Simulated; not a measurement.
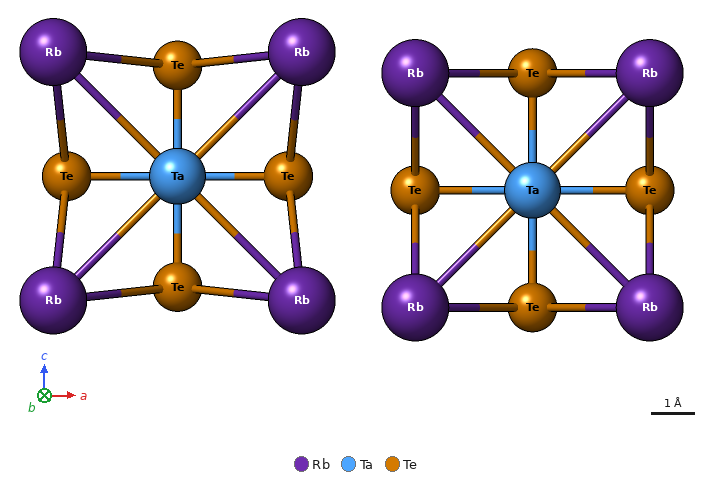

Two geometries of a crystal of RbTaTe₃ (built on the CsInF3-225 type type), drawn at one scale. One is the start of a relaxation, the other its converged end. Style: ball-and-stick. Shown: the atoms within 4.2 Å of the atom that moves most (axes of the conventional cell (4 times the calculation's cell)), along the b axis. Lengths and directions refer to the drawn axes.

Theory: DFT, PBEsol, plane waves, PAW. (plane-wave cutoff 420 eV; k-point mesh 4 × 4 × 4; occupations fermi dirac; smearing width 0.03 eV; no spin polarisation; cell and atoms relaxed; force threshold 0.01 eV/Å; at most 120 steps)

Which of the two is the end point?

Answer. The right one is the relaxed one. After 5 accepted moves (7 points after the start) the energy has fallen by 467 meV per atom. The largest force component goes from 3.8 to 0.00067 eV/Å. The pressure goes from −1.38 to 0.00 GPa. At 2 points the geometry stayed and the basis and grid were re-selected for the new cell (energy shift of 0.5 meV per atom at most each time). The largest moves relative to the cell, 0.30 Å, are those of Te atoms. Rb and Ta stay in place. The volume changes by −16.0 %, with a = b = c 11.583 → 10.928 Å (−5.7 %). Some distances before and after: Ta–Te 3.209 → 2.732 Å, Rb–Te 4.107 → 3.864 Å, Ta–Te 2.582 → 2.732 Å. Among the angles between lasting bonds that change: Rb–Te–Rb 171.3° → 180.0°, Rb–Te–Ta 85.6° → 90.0°, Rb–Te–Ta 94.4° → 90.0°. The space group (tolerance 0.01 Å) goes from Fm-3m (No. 225) to Pm-3m (No. 221). Cost: 25 s on 4 threads of Arm Neoverse V2 (shared host), peak memory 1.2 GiB.
